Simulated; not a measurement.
# Ca on Ti(0001): the work function

The potential energy of an electron, averaged over planes parallel to the surface, for a clean slab of Ti(0001) and one with Ca on its upper face (PBE). Zero is each slab's Fermi level.

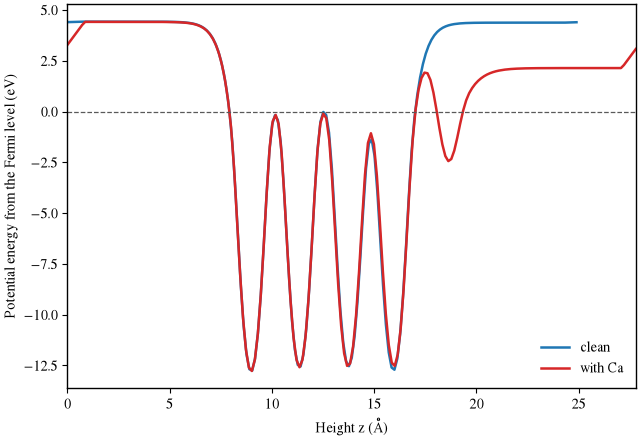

There is one Ca atom to 30.1 Å² of surface. Ca lowers the work function of the covered face from 4.37 to 2.14 eV; the bare lower face of the same slab stays at 4.41 eV. A drop means that the layer carries a dipole with its positive end outwards, of 0.37 e Å for each adsorbate. The slopes at the cell's edges are the counter-step of the dipole correction.

Values given without a source come from calculations.

What the underlying runs cost (PBE, cutoff 420 eV), all on 4 threads of Arm Neoverse V1, shared host:

| run | formula | atoms | k-mesh | wall time |
| --- | --- | --- | --- | --- |
| relaxation of atoms | Ti | 4 | 12×12×1 | 9.3 s |
| relaxation of atoms and DOS | CaTi16 | 17 | 6×6×1 | 2.1 min |
